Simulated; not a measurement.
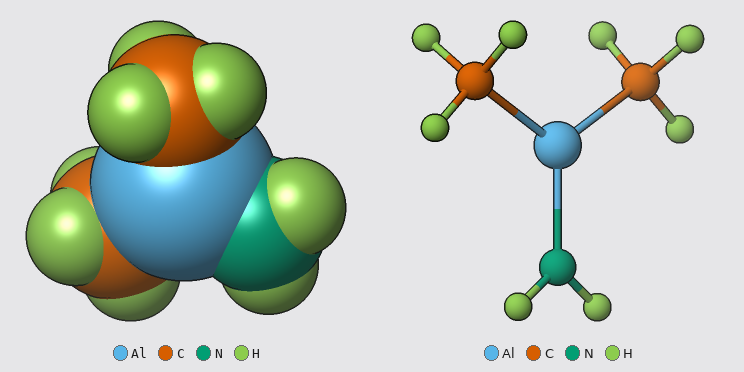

Two views of one molecule.

The computed structure is the end point of a PBE0-D4/def2-TZVP optimisation.

What is the molecular formula?

C2H8AlN, 12 atoms: 2 carbon, 8 hydrogen, 1 aluminium and 1 nitrogen.

How many bonds of each kind are drawn?

6 C–H, 2 C–Al, 2 N–H, 1 Al–N. Sticks follow a distance rule.

More results for the same structure follow; atom numbers are the same in all pictures, views and colours differ.

## Shape

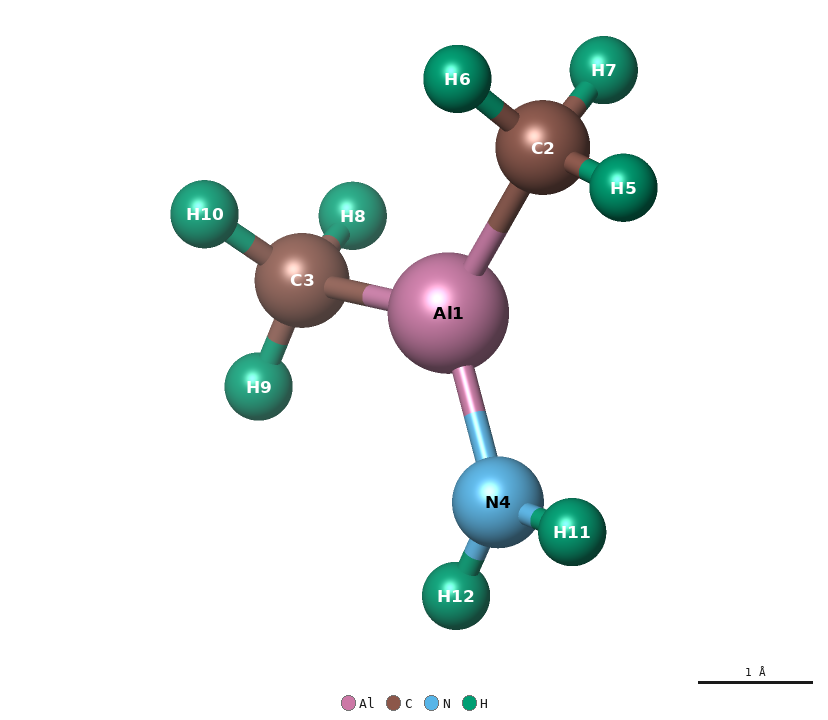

Which atoms are bonded, and how long are the bonds?

```csv
bond,length (Å)
Al1–C2,1.954
Al1–C3,1.954
Al1–N4,1.774
C2–H5,1.093
C2–H6,1.095
C2–H7,1.095
C3–H8,1.095
C3–H9,1.093
C3–H10,1.095
N4–H11,1.007
N4–H12,1.007
```

## Electronic properties

Level of theory: RKS PBE0-D4/def2-TZVPP.

What does the calculation give?

- HOMO energy (Kohn–Sham orbital): −7.19 eV
- LUMO energy (Kohn–Sham orbital): 0.36 eV
- HOMO–LUMO gap: 7.55 eV
- dispersion correction: −15.4 kJ/mol

## Vibrations

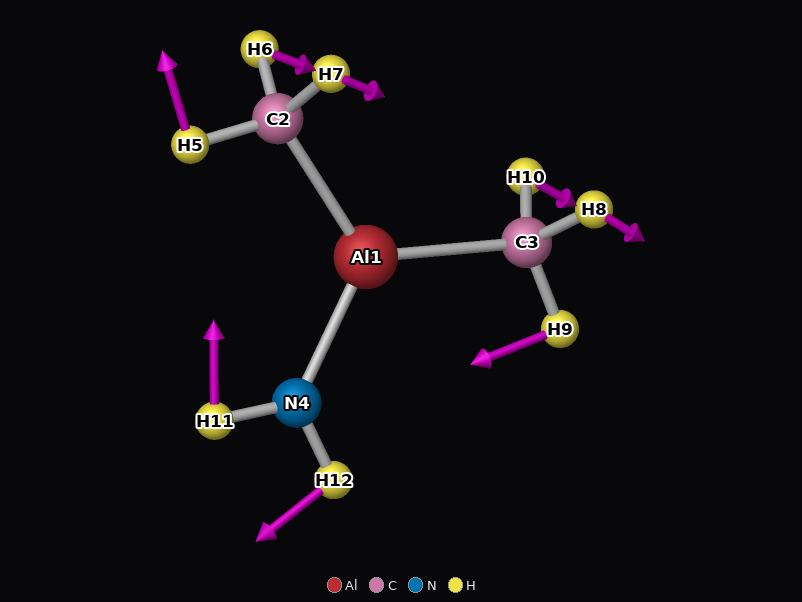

The arrows show one normal mode. Harmonic vibrations computed with RKS PBE0-D4/def2-TZVP at a stationary point of the same level.

Describe the motion.

Mostly angle bending.

Estimate its harmonic wavenumber.

571 cm⁻¹; it is mode 9 of 30 counted from the lowest.

## Charges

The questions are on Mulliken charges. Method: RKS PBE0-D4/def2-TZVP.

List the Mulliken charges.

```json
{"atom": "Al1", "value (e)": "0.62"}
{"atom": "C2", "value (e)": "−0.62"}
{"atom": "C3", "value (e)": "−0.62"}
{"atom": "N4", "value (e)": "−0.65"}
{"atom": "H5", "value (e)": "0.14"}
{"atom": "H6", "value (e)": "0.14"}
{"atom": "H7", "value (e)": "0.14"}
{"atom": "H8", "value (e)": "0.14"}
{"atom": "H9", "value (e)": "0.14"}
{"atom": "H10", "value (e)": "0.14"}
{"atom": "H11", "value (e)": "0.23"}
{"atom": "H12", "value (e)": "0.23"}
```

Mulliken values depend strongly on the basis set and can even reverse the polarity of a bond.

Wall times with 12 atoms in the input: PBE0-D4/def2-TZVPP, 2.2 s; PBE0-D4/def2-TZVP relaxation, 43 s; PBE0-D4/def2-TZVP vibrational analysis, 1.7 min. They ran on 8 threads of virtual AMD Turin. Launch command: `dft run in.yaml --threads 8 --pin off --events-out ev --progress --plain --max-ram 19148MiB`. This isn't a like-for-like benchmark. The hosts were shared, and the program was a development build.
